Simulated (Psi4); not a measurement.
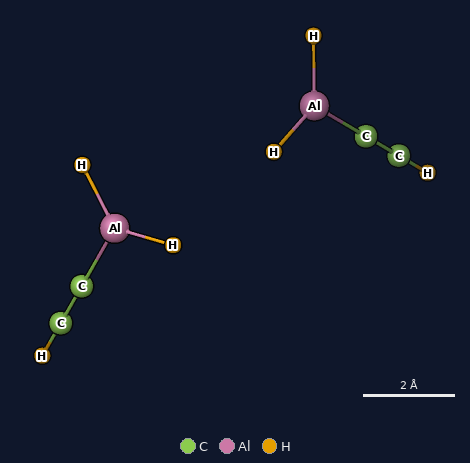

*The input geometry (ball-and-stick view, seen at a tilt). Sticks mark near contacts.*

# Interaction calculation of C$_{4}$H$_{6}$Al$_{2}$ (part 1 of 3)

System: C$_{4}$H$_{6}$Al$_{2}$.
Method: MP2/6-31+G*, RHF (Psi4 1.11).

## The input (input.in)
```
memory 1600 mb

molecule geom {
  0 1
  C     -0.799830    -1.626930    -0.290400
  C     -0.273130    -0.553530    -0.098500
  Al     0.557770     1.134870     0.202700
  H     -1.264030    -2.572430    -0.459700
  H      1.349670     1.815370    -0.982800
  H      0.429570     1.802670     1.628700
  --
  0 1
  C     -5.357140     5.022950    -4.244130
  C     -4.558250     5.100950    -3.337420
  Al    -3.301550     5.221550    -1.909840
  H     -6.060700     4.954240    -5.043130
  H     -2.221470     4.080050    -1.748590
  H     -3.378080     6.459220    -0.930970
  symmetry c1
  no_reorient
  no_com
}

set {
  reference   rhf
  freeze_core true
}

energy("mp2/6-31+G*", bsse_type=['cp', 'nocp'])
```

Hardware: 1 thread of AMD EPYC (Zen 5), 24 GiB of memory available, shared host.

Run as:
```bash
psi4 -n 1 input.in input.out
```

## What the program printed
```
Psi4 1.11 release

  //>>>>>>>>>>>>>>>>>>>>>>>>>>>>>>>>>>>//
  //   ManyBody Setup: N-Body Levels 2 //
  //<<<<<<<<<<<<<<<<<<<<<<<<<<<<<<<<<<<//

    Model chemistry "(auto)" (§A):          5
        Number of 1-body computations:      4 (nocp: 2, cp: 2, vmfc_compute: 0)
        Number of 2-body computations:      1 (nocp: 1, cp: 1, vmfc_compute: 0)

    -----------------------------------------------------------------------
                               Psi4 1.11 release

    h
    h
    h

    -----------------------------------------------------------------------

    Memory:     1.5 GiB
    Threads:    1
                ecpint, einsums, f̶o̶r̶t̶e̶, gauxc, gcp, g̶d̶m̶a̶, geometric, g̶p̶u̶_̶d̶f̶c̶c̶,
                i̶n̶t̶e̶g̶r̶a̶t̶o̶r̶x̶x̶, i̶p̶i̶, libefp, m̶d̶i̶, m̶p̶2̶d̶, m̶r̶c̶c̶, ooo,
                o̶p̶e̶n̶f̶e̶r̶m̶i̶o̶n̶p̶s̶i̶4̶, pcmsolver, p̶s̶i̶4̶f̶o̶c̶k̶c̶i̶, p̶s̶i̶x̶a̶s̶,
                p̶y̶e̶i̶n̶s̶u̶m̶s̶, r̶e̶s̶p̶, s̶i̶m̶i̶n̶t̶, s̶n̶s̶m̶p̶2̶,
                v̶2̶r̶d̶m̶_̶c̶a̶s̶s̶c̶f̶

    SCF Algorithm Type (re)set to DF.

   => Loading Basis Set <=

    Name: 6-31+G*
    Role: ORBITAL
    Keyword: BASIS

         ---------------------------------------------------------
                                   SCF
                              RHF Reference
                        1 Threads,   1525 MiB Core
         ---------------------------------------------------------

  ==> Geometry <==

    Molecular point group: c1
    Full point group: C1

    Geometry (in Bohr), charge = 0, multiplicity = 1:

       Center              X                  Y                   Z               Mass
    ------------   -----------------  -----------------  -----------------  -----------------
         C           -1.511459646925    -3.074452125291    -0.548776466833    12.000000000000
         C           -0.516140896646    -1.046020102225    -0.186138023358    12.000000000000
         AL           1.054032540997     2.144593487998     0.383047485630    26.981538530000
         H           -2.388670514362    -4.861188176911    -0.868707099873     1.007825032230
         H            2.550506659747     3.430552116372    -1.857222836100     1.007825032230
         H            0.811769651713     3.406552594579     3.077796940533     1.007825032230

  Running in c1 symmetry.

  Rotational constants: A =      4.36348  B =      0.15860  C =      0.15304 [cm^-1]
  Rotational constants: A = 130813.76880  B =   4754.84358  C =   4588.07595 [MHz]
  Nuclear repulsion =   69.410462182866851

  Charge       = 0
  Multiplicity = 1
  Electrons    = 28
  Nalpha       = 14
  Nbeta        = 14

  ==> Algorithm <==

  SCF Algorithm Type is DF.
  DIIS enabled.
  MOM disabled.
  Fractional occupation disabled.
  Guess Type is SAD.
  Energy threshold   = 1.00e-08
  Density threshold  = 1.00e-08
  Integral threshold = 1.00e-12

  ==> Primary Basis <==

  Basis Set: 6-31+G*
    Blend: 6-31+G*
    Number of shells: 32
    Number of basis functions: 67
    Number of Cartesian functions: 67
    Spherical Harmonics?: false
    Max angular momentum: 2

   => Loading Basis Set <=

    Name: (6-31+G* AUX)
    Role: JKFIT
    Keyword: DF_BASIS_SCF

  ==> Integral Setup <==

  DFHelper Memory: AOs need 0.017 GiB; user supplied 1.118 GiB.
  SCF_SUBTYPE=INCORE selected. In-core MEM_DF algorithm will be used.
  Using in-core AOs.

  ==> MemDFJK: Density-Fitted J/K Matrices <==

    J tasked:                   Yes
    K tasked:                   Yes
    wK tasked:                   No
    Memory [MiB]:              1144
    Algorithm:                 Core
    Schwarz Cutoff:           1E-12
    Mask sparsity (%):       0.3119
    Fitting Condition:        1E-10

   => Auxiliary Basis Set <=

  Basis Set: (6-31+G* AUX)
    Blend: HEAVY-AUG-CC-PVDZ-JKFIT
    Number of shells: 123
    Number of basis functions: 427
    Number of Cartesian functions: 427
    Spherical Harmonics?: false
    Max angular momentum: 3

  Minimum eigenvalue in the overlap matrix is 1.0079441212E-05.
  Reciprocal condition number of the overlap matrix is 1.2772357406E-06.
    Using symmetric orthogonalization.

  ==> Pre-Iterations <==

  SCF Guess: Superposition of Atomic Densities via on-the-fly atomic UHF (no occupation information).

   -------------------------
    Irrep   Nso     Nmo
   -------------------------
     A         67      67
   -------------------------
    Total      67      67
   -------------------------

  ==> Iterations <==

                           Total Energy        Delta E     RMS |[F,P]|

   @DF-RHF iter SAD:  -318.04377910517809   -3.18044e+02   0.00000e+00
   @DF-RHF iter   1:  -319.25008167797114   -1.20630e+00   5.30155e-03 DIIS/ADIIS
   @DF-RHF iter   2:  -319.30560961685745   -5.55279e-02   2.75753e-03 DIIS/ADIIS
   @DF-RHF iter   3:  -319.32334142497189   -1.77318e-02   5.65738e-04 DIIS/ADIIS
   @DF-RHF iter   4:  -319.32414901146348   -8.07586e-04   1.70102e-04 DIIS/ADIIS
   @DF-RHF iter   5:  -319.32425021147816   -1.01200e-04   1.88142e-05 DIIS
   @DF-RHF iter   6:  -319.32425351197867   -3.30050e-06   6.08397e-06 DIIS
   @DF-RHF iter   7:  -319.32425403054981   -5.18571e-07   2.98965e-06 DIIS
   @DF-RHF iter   8:  -319.32425421781812   -1.87268e-07   9.40921e-07 DIIS
   @DF-RHF iter   9:  -319.32425423321456   -1.53964e-08   1.63722e-07 DIIS
   @DF-RHF iter  10:  -319.32425423348440   -2.69836e-10   1.74126e-08 DIIS
   @DF-RHF iter  11:  -319.32425423348639   -1.98952e-12   2.25659e-09 DIIS
  Energy and wave function converged.

  ==> Post-Iterations <==

    Orbital Energies [Eh]
    ---------------------

    Doubly Occupied:

       1A    -58.480065     2A    -11.249457     3A    -11.216797
       4A     -4.903083     5A     -3.218662     6A     -3.215716
       7A     -3.215001     8A     -1.018271     9A     -0.739261
      10A     -0.613854    11A     -0.490076    12A     -0.444981
      13A     -0.402237    14A     -0.393862

    Virtual:

      15A      0.025110    16A      0.052079    17A      0.071673
      18A      0.084414    19A      0.086673    20A      0.091176
      21A      0.116272    22A      0.143924    23A      0.161161
      24A      0.169914    25A      0.179187    26A      0.192200
      27A      0.204634    28A      0.246525    29A      0.246739
      30A      0.271019    31A      0.278546    32A      0.332445
      33A      0.367572    34A      0.444512    35A      0.463469
      36A      0.509664    37A      0.525549    38A      0.639465
      39A      0.724315    40A      0.765719    41A      0.795323
      42A      0.827271    43A      0.908028    44A      0.908799
      45A      0.936543    46A      1.052763    47A      1.055312
      48A      1.104724    49A      1.181443    50A      1.298913
      51A      1.361259    52A      1.438251    53A      1.616292
      54A      1.818964    55A      1.820195    56A      1.832410
      57A      1.854248    58A      1.864186    59A      2.245980
      60A      2.247111    61A      2.433072    62A      2.825277
      63A      2.854901    64A      2.863481    65A      3.561844
      66A      4.673742    67A      4.769292

    Final Occupation by Irrep:
              A
    DOCC [    14 ]
    NA   [    14 ]
    NB   [    14 ]

  @DF-RHF Final Energy:  -319.32425423348639

   => Energetics <=

    Nuclear Repulsion Energy =             69.4104621828668513
    One-Electron Energy =                -578.2667874101839516
    Two-Electron Energy =                 189.5320709938306436
    Total Energy =                       -319.3242542334864424

Computation Completed

Properties will be evaluated at   0.000000,   0.000000,   0.000000 [a0]

Properties computed using the SCF density matrix

 Multipole Moments:

 ------------------------------------------------------------------------------------
     Multipole            Electronic (a.u.)      Nuclear  (a.u.)        Total (a.u.)
 ------------------------------------------------------------------------------------

 L = 1.  Multiply by 2.5417464519 to convert [e a0] to [Debye]
 Dipole X            :         -2.6020154            2.5104256           -0.0915899
 Dipole Y            :         -5.3200885            5.1327985           -0.1872900
 Dipole Z            :         -0.9557932            0.9219974           -0.0337958
 Magnitude           :                                                    0.2112070

 ------------------------------------------------------------------------------------

	total time  =          0 seconds =       0.00 minutes

  //>>>>>>>>>>>>>>>>>>>>>>>>>>>>>>>>>>>//
  //               DFMP2               //
  //<<<<<<<<<<<<<<<<<<<<<<<<<<<<<<<<<<<//

   => Loading Basis Set <=

    Name: (6-31+G* AUX)
    Role: RIFIT
    Keyword: DF_BASIS_MP2

	 --------------------------------------------------------
	                          DF-MP2
	      2nd-Order Density-Fitted Moller-Plesset Theory
	              RMP2 Wavefunction,   1 Threads

	 --------------------------------------------------------

   => Auxiliary Basis Set <=

  Basis Set: (6-31+G* AUX)
    Blend: HEAVY-AUG-CC-PVDZ-RI
    Number of shells: 90
    Number of basis functions: 278
    Number of Cartesian functions: 327
    Spherical Harmonics?: true
    Max angular momentum: 3

	 --------------------------------------------------------
	                 NBF =    67, NAUX =   278
	 --------------------------------------------------------
	   CLASS    FOCC     OCC    AOCC    AVIR     VIR    FVIR
	   PAIRS       7      14       7      53      53       0
	 --------------------------------------------------------

	-----------------------------------------------------------
	 ==================> DF-MP2 Energies <====================
	-----------------------------------------------------------
	 Reference Energy          =    -319.3242542334863856 [Eh]
	 Singles Energy            =      -0.0000000000000000 [Eh]
	 Same-Spin Energy          =      -0.0686591245186893 [Eh]
	 Opposite-Spin Energy      =      -0.2277584420664971 [Eh]
	 Correlation Energy        =      -0.2964175665851864 [Eh]
	 Total Energy              =    -319.6206718000715910 [Eh]
	-----------------------------------------------------------
	 ================> DF-SCS-MP2 Energies <==================
	-----------------------------------------------------------
	 SCS Same-Spin Scale       =       0.3333333333333333 [-]
	 SCS Opposite-Spin Scale   =       1.2000000000000000 [-]
	 SCS Same-Spin Energy      =      -0.0228863748395631 [Eh]
	 SCS Opposite-Spin Energy  =      -0.2733101304797965 [Eh]
	 SCS Correlation Energy    =      -0.2961965053193596 [Eh]
	 SCS Total Energy          =    -319.6204507388057436 [Eh]
	-----------------------------------------------------------

	total time  =          0 seconds =       0.00 minutes

    Psi4 run time: 0:00:00.54

    -----------------------------------------------------------------------
                               Psi4 1.11 release

    h
    h
    h

    -----------------------------------------------------------------------

    Memory:     1.5 GiB
    Threads:    1
                ecpint, einsums, f̶o̶r̶t̶e̶, gauxc, gcp, g̶d̶m̶a̶, geometric, g̶p̶u̶_̶d̶f̶c̶c̶,
                i̶n̶t̶e̶g̶r̶a̶t̶o̶r̶x̶x̶, i̶p̶i̶, libefp, m̶d̶i̶, m̶p̶2̶d̶, m̶r̶c̶c̶, ooo,
                o̶p̶e̶n̶f̶e̶r̶m̶i̶o̶n̶p̶s̶i̶4̶, pcmsolver, p̶s̶i̶4̶f̶o̶c̶k̶c̶i̶, p̶s̶i̶x̶a̶s̶,
                p̶y̶e̶i̶n̶s̶u̶m̶s̶, r̶e̶s̶p̶, s̶i̶m̶i̶n̶t̶, s̶n̶s̶m̶p̶2̶,
                v̶2̶r̶d̶m̶_̶c̶a̶s̶s̶c̶f̶

    SCF Algorithm Type (re)set to DF.

  ==> Geometry <==

    Molecular point group: c1
    Full point group: C1

    Geometry (in Bohr), charge = 0, multiplicity = 1:

       Center              X                  Y                   Z               Mass
    ------------   -----------------  -----------------  -----------------  -----------------
         C          -10.123527415735     9.491999841868    -8.020243340839    12.000000000000
         C           -8.613844111368     9.639398479654    -6.306809765626    12.000000000000
         AL          -6.239025289505     9.867299450384    -3.609074543444    26.981538530000
         H          -11.453063128562     9.362156759788    -9.530134515080     1.007825032230
         H           -4.197969895921     7.710177078174    -3.304356205714     1.007825032230
         H           -6.383646029887    12.206156784080    -1.759278331017     1.007825032230
```

Run time: the Psi4 run behind this (12 atoms in its input) needed 8.1 s of wall time on one thread of AMD EPYC 9B45 (Zen 5). The machine was shared, so the time is rough.
